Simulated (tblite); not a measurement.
**Geometry relaxation of C2H13NSi3 (part 1 of 2)**

C2H13NSi3, computed with GFN2-xTB geometry optimisation, gas phase (tblite 0.8.0).

It belongs to a series of runs on one base structure; here: constitutional isomer.

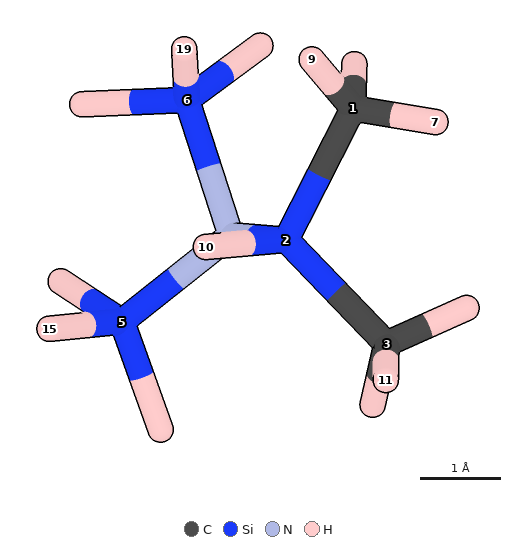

Figure 1. The structure as given in the input (stick view, seen at a tilt; atoms are numbered from 1 in the order of the input).

Summary

```tsv
quantity	value
outcome	converged
total energy	−519.2641 eV
hardware	1 CPU thread, shared host
wall time	1.6 s
peak memory	0.18 GiB
```

Input file
```
{"job": {"kind": "relax", "xc": "GFN2-xTB", "basis": "xTB"}, "charge": 0, "multiplicity": 1}
C     -1.423700    -1.501600    -0.339200
Si    -0.777200     0.091000     0.414400
C     -1.923000     1.449300    -0.009200
N      0.785800     0.375500    -0.401100
Si     1.914300     1.379200     0.524300
Si     1.487100    -1.277500    -0.609000
H     -2.459400    -1.331600    -0.689900
H     -0.813300    -1.812500    -1.185900
H     -1.423900    -2.322500     0.401700
H     -0.643700    -0.160300     1.861800
H     -2.583300     1.642700     0.872100
H     -2.543800     1.144200    -0.899500
H     -1.374700     2.367000    -0.305100
H      1.577000     2.803100     0.345300
H      1.926100     1.119600     1.963800
H      3.259000     1.099300     0.032500
H      1.357400    -1.655500    -2.000600
H      2.899900    -1.179600    -0.248800
H      0.749600    -2.220500     0.264800
```

The first line tells a small driver script what to run in tblite; the rest is the geometry in Å.

Launched with:
```bash
OMP_NUM_THREADS=1 python <driver script> task.json out
```

Log
```
step      E/eV     max force
  0    -518.21748    2.057
  1    -518.39929    1.478
  2    -518.49728    0.940
  3    -518.58258    0.853
  4    -518.69300    0.663
  5    -518.76634    0.661
  6    -518.81384    0.609
  7    -518.86346    0.569
  8    -518.90381    0.393
  9    -518.93477    0.385
 10    -518.96369    0.449
 11    -518.99680    0.623
 12    -519.02931    0.537
 13    -519.05334    0.295
 14    -519.06508    0.253
 15    -519.07233    0.208
 16    -519.08200    0.250
 17    -519.09403    0.317
 18    -519.10557    0.284
 19    -519.11382    0.276
 20    -519.12057    0.240
 21    -519.12736    0.327
 22    -519.13404    0.313
 23    -519.13945    0.175
 24    -519.14349    0.144
 25    -519.14742    0.179
 26    -519.15215    0.255
 27    -519.15734    0.233
 28    -519.16242    0.202
 29    -519.16677    0.195
 30    -519.16997    0.154
 31    -519.17252    0.121
 32    -519.17481    0.108
 33    -519.17723    0.129
 34    -519.18025    0.198
 35    -519.18305    0.172
 36    -519.18457    0.085
 37    -519.18531    0.058
 38    -519.18594    0.083
 39    -519.18670    0.089
 40    -519.18741    0.072
 41    -519.18790    0.047
 42    -519.18826    0.068
 43    -519.18870    0.099
 44    -519.18929    0.102
 45    -519.18994    0.066
 46    -519.19054    0.050
 47    -519.19110    0.060
 48    -519.19175    0.086
 49    -519.19249    0.079
 50    -519.19315    0.046
 51    -519.19368    0.059
 52    -519.19424    0.083
 53    -519.19509    0.109
 54    -519.19643    0.110
 55    -519.19814    0.091
 56    -519.19981    0.072
 57    -519.20118    0.091
 58    -519.20235    0.147
 59    -519.20355    0.132
 60    -519.20510    0.066
 61    -519.20691    0.077
 62    -519.20753    0.078
 63    -519.20892    0.080
 64    -519.21025    0.116
 65    -519.21202    0.166
 66    -519.21400    0.185
 67    -519.21546    0.111
 68    -519.21657    0.061
 69    -519.21707    0.073
 70    -519.21839    0.095
 71    -519.21947    0.107
 72    -519.22091    0.097
 73    -519.22196    0.083
 74    -519.22258    0.082
 75    -519.22319    0.103
 76    -519.22376    0.074
 77    -519.22464    0.036
 78    -519.22497    0.037
 79    -519.22537    0.049
 80    -519.22573    0.058
 81    -519.22635    0.063
 82    -519.22713    0.073
 83    -519.22811    0.073
 84    -519.22875    0.064
 85    -519.22920    0.076
 86    -519.22970    0.057
 87    -519.23052    0.055
 88    -519.23151    0.093
 89    -519.23292    0.133
 90    -519.23416    0.117
 91    -519.23512    0.071
 92    -519.23579    0.046
 93    -519.23583    0.128
 94    -519.23674    0.059
 95    -519.23708    0.057
 96    -519.23764    0.034
 97    -519.23786    0.035
 98    -519.23838    0.053
 99    -519.23887    0.059
100    -519.23941    0.084
101    -519.23990    0.047
102    -519.24048    0.091
103    -519.24103    0.050
104    -519.24142    0.041
105    -519.24179    0.054
106    -519.24240    0.061
107    -519.24301    0.046
108    -519.24353    0.046
109    -519.24400    0.067
110    -519.24458    0.066
111    -519.24523    0.054
112    -519.24583    0.061
113    -519.24630    0.045
114    -519.24667    0.052
115    -519.24690    0.041
116    -519.24708    0.038
117    -519.24725    0.035
118    -519.24756    0.057
119    -519.24784    0.059
120    -519.24813    0.041
121    -519.24830    0.023
122    -519.24838    0.020
123    -519.24842    0.018
124    -519.24846    0.016
125    -519.24852    0.019
126    -519.24861    0.037
127    -519.24872    0.046
128    -519.24884    0.040
129    -519.24894    0.020
130    -519.24900    0.015
131    -519.24904    0.016
132    -519.24908    0.015
133    -519.24911    0.014
134    -519.24914    0.012
135    -519.24918    0.014
136    -519.24921    0.015
137    -519.24925    0.017
138    -519.24930    0.019
139    -519.24936    0.020
140    -519.24943    0.019
141    -519.24951    0.023
142    -519.24961    0.029
143    -519.24978    0.033
144    -519.25008    0.059
145    -519.25055    0.080
146    -519.25115    0.075
147    -519.25188    0.053
148    -519.25249    0.060
149    -519.25309    0.067
150    -519.25288    0.172
151    -519.25428    0.085
152    -519.25484    0.062
153    -519.25480    0.171
154    -519.25642    0.056
155    -519.25702    0.052
156    -519.25125    0.326
157    -519.25813    0.031
158    -519.25867    0.031
159    -519.25775    0.192
160    -519.25965    0.037
161    -519.26004    0.038
162    -519.26034    0.106
163    -519.26085    0.047
164    -519.26112    0.041
165    -519.26168    0.062
166    -519.26179    0.033
167    -519.26194    0.025
168    -519.26216    0.039
169    -519.26250    0.050
170    -519.26282    0.045
171    -519.26297    0.036
172    -519.26306    0.021
173    -519.26319    0.029
174    -519.26332    0.031
175    -519.26348    0.038
176    -519.26360    0.042
177    -519.26372    0.029
178    -519.26383    0.018
179    -519.26389    0.013
180    -519.26392    0.014
181    -519.26396    0.016
182    -519.26400    0.014
183    -519.26403    0.010
184    -519.26405    0.009
```

Trajectory as extended XYZ (Å, eV, eV/Å), 12 of the 185 frames kept, from step=0 to step=184
```
19
Properties=species:S:1:pos:R:3:forces:R:3 step=0 energy=-518.21748
C    -1.4237   -1.5016   -0.3392   -1.0970  -0.4980  -0.0740
Si   -0.7772    0.0910    0.4144    1.4710  -0.5810  -0.1550
C    -1.9230    1.4493   -0.0092   -1.3850   1.3670  -0.6670
N     0.7858    0.3755   -0.4011    0.4580  -1.1820   1.4130
Si    1.9143    1.3792    0.5243   -0.3260   0.4200  -0.4070
Si    1.4871   -1.2775   -0.6090    0.1580   0.5630   0.2620
H    -2.4594   -1.3316   -0.6899    0.4740  -0.4090   0.1820
H    -0.8133   -1.8125   -1.1859   -0.5100   0.0380   0.0800
H    -1.4239   -2.3225    0.4017   -0.2090   0.4060  -0.5520
H    -0.6437   -0.1603    1.8618    0.0340   0.1470   0.0610
H    -2.5833    1.6427    0.8721    0.4250   0.1170  -1.0620
H    -2.5438    1.1442   -0.8995    0.4270   0.5010   1.0570
H    -1.3747    2.3670   -0.3051   -0.5690  -0.4880   0.3960
H     1.5770    2.8031    0.3453   -0.0850  -0.2570  -0.0900
H     1.9261    1.1196    1.9638   -0.0670  -0.0830   0.0870
H     3.2590    1.0993    0.0325    0.0210   0.1410  -0.0930
H     1.3574   -1.6555   -2.0006   -0.0390   0.0010  -0.2760
H     2.8999   -1.1796   -0.2488   -0.0590  -0.2680  -0.0360
H     0.7496   -2.2205    0.2648    0.8760   0.0630  -0.1250
19
Properties=species:S:1:pos:R:3:forces:R:3 step=17 energy=-519.09403
C    -1.6029   -1.5130   -0.3637   -0.0130  -0.0070   0.0040
Si   -0.7979    0.0321    0.4085   -0.0590   0.0690  -0.2510
C    -1.9008    1.5280   -0.0522   -0.0430   0.0560   0.0010
N     0.9136    0.0849   -0.0075    0.0320  -0.1300   0.0290
Si    1.9023    1.3916    0.5910   -0.1280   0.1200  -0.1690
Si    1.7073   -1.3784   -0.5616    0.0180   0.0390   0.0300
H    -2.6502   -1.3434   -0.6099    0.1180   0.0050   0.0690
H    -1.0942   -1.8205   -1.2743   -0.0630   0.0310   0.0680
H    -1.5639   -2.3489    0.3306    0.0060   0.0440  -0.0810
H    -0.8107   -0.0523    1.8690   -0.0550  -0.0740   0.3030
H    -2.5703    1.7373    0.7831    0.1280  -0.0260  -0.0510
H    -2.5497    1.3163   -0.9037    0.2390   0.0420   0.0290
H    -1.3548    2.4476   -0.2560    0.0050  -0.1870  -0.0180
H     1.3258    2.6779    0.2009   -0.1380  -0.0150  -0.0010
H     2.0059    1.3062    2.0404    0.0150   0.0090   0.2040
H     3.2199    1.2974   -0.0205    0.0960  -0.0650  -0.0460
H     1.4026   -1.5088   -1.9815   -0.0590  -0.0550  -0.1510
H     3.1621   -1.3069   -0.4062   -0.0630   0.1100   0.0420
H     1.2460   -2.5379    0.2061   -0.0360   0.0310  -0.0130
19
Properties=species:S:1:pos:R:3:forces:R:3 step=33 energy=-519.17723
C    -1.6302   -1.5190   -0.3333   -0.0480  -0.0590  -0.0270
Si   -0.8076   -0.0220    0.4918    0.0490  -0.0270  -0.0950
C    -1.7656    1.5251   -0.0629   -0.0400   0.0090  -0.0110
N     0.8998    0.0150    0.0928    0.0900   0.0500   0.0010
Si    1.8309    1.4011    0.6003   -0.0250   0.1120  -0.0370
Si    1.7052   -1.3772   -0.5897   -0.0110  -0.0040   0.0570
H    -2.6856   -1.3331   -0.5048   -0.0230  -0.0020   0.0300
H    -1.1793   -1.7536   -1.2919    0.0030   0.0270  -0.0060
H    -1.5559   -2.4075    0.2838    0.0330  -0.0020   0.0170
H    -0.8931   -0.1417    1.9550   -0.0130  -0.0100   0.1280
H    -2.4917    1.7987    0.6971   -0.0020   0.0000  -0.0120
H    -2.3196    1.3249   -0.9761    0.0330   0.0670  -0.0220
H    -1.1363    2.3922   -0.2332    0.0110  -0.0740  -0.0020
H     1.1159    2.6053    0.1655    0.0580  -0.0090   0.0360
H     1.9870    1.4239    2.0617   -0.0180  -0.0350  -0.0740
H     3.1358    1.3464   -0.0623   -0.0690  -0.0010   0.0520
H     1.3590   -1.5177   -2.0062   -0.0010   0.0480  -0.0480
H     3.1454   -1.1800   -0.4294   -0.0330  -0.0350  -0.0290
H     1.2760   -2.5716    0.1345    0.0070  -0.0530   0.0410
19
Properties=species:S:1:pos:R:3:forces:R:3 step=50 energy=-519.19315
C    -1.6440   -1.5472   -0.3162    0.0180   0.0240   0.0160
Si   -0.8097   -0.0462    0.4946   -0.0130  -0.0100   0.0370
C    -1.7234    1.5160   -0.0812   -0.0050   0.0200  -0.0230
N     0.8995    0.0226    0.1038   -0.0180   0.0130   0.0000
Si    1.8087    1.4268    0.5974    0.0110   0.0140   0.0150
Si    1.6944   -1.3678   -0.5910   -0.0010  -0.0120   0.0100
H    -2.7160   -1.3881   -0.3907    0.0290  -0.0280   0.0030
H    -1.2598   -1.7260   -1.3154   -0.0380   0.0060   0.0010
H    -1.4861   -2.4519    0.2611    0.0140   0.0150  -0.0100
H    -0.9259   -0.1564    1.9637    0.0290  -0.0060   0.0100
H    -2.4870    1.7958    0.6365   -0.0390  -0.0160  -0.0040
H    -2.2126    1.3620   -1.0373   -0.0260   0.0020  -0.0370
H    -1.0556    2.3611   -0.1881    0.0130   0.0320   0.0030
H     1.1239    2.6528    0.1784    0.0170  -0.0280  -0.0050
H     1.9379    1.4286    2.0579    0.0180   0.0000  -0.0050
H     3.1114    1.3643   -0.0610   -0.0050  -0.0040   0.0290
H     1.3157   -1.4626   -2.0038    0.0180  -0.0110  -0.0270
H     3.1401   -1.2090   -0.4536   -0.0010   0.0290  -0.0210
H     1.2788   -2.5655    0.1375   -0.0210  -0.0400   0.0080
19
Properties=species:S:1:pos:R:3:forces:R:3 step=67 energy=-519.21546
C    -1.6393   -1.5569   -0.2549   -0.0230   0.0050   0.0110
Si   -0.8251   -0.0139    0.4895    0.0610  -0.0850   0.0360
C    -1.7296    1.5282   -0.1500    0.0160   0.0260  -0.0210
N     0.8909    0.0255    0.1088    0.0160  -0.0210  -0.0150
Si    1.8275    1.3993    0.6391   -0.0330   0.0140   0.0020
Si    1.6683   -1.3559   -0.6274   -0.0120  -0.0070  -0.0010
H    -2.7059   -1.5626   -0.0502    0.0140   0.0280  -0.0140
H    -1.5088   -1.6021   -1.3326    0.0040  -0.0230   0.0490
H    -1.2242   -2.4639    0.1724   -0.0030   0.0260  -0.0500
H    -0.9283   -0.0855    1.9615   -0.0040   0.0330   0.0100
H    -2.6357    1.7172    0.4170    0.0090  -0.0440   0.0080
H    -2.0133    1.4327   -1.1933    0.0030  -0.0300  -0.0350
H    -1.1009    2.4054   -0.0635   -0.0050   0.0720   0.0200
H     1.1806    2.6277    0.1752    0.0170   0.0130  -0.0150
H     1.9136    1.4220    2.1006   -0.0330  -0.0210   0.0440
H     3.1676    1.2986    0.0688   -0.0110  -0.0050  -0.0290
H     1.2565   -1.4508   -2.0326    0.0100   0.0210   0.0100
H     3.1165   -1.1813   -0.5216   -0.0390   0.0030  -0.0280
H     1.2802   -2.5746    0.0858    0.0140  -0.0050   0.0190
```

Hardware: one thread of Intel Xeon Platinum 8488C. The machine was shared with other jobs.
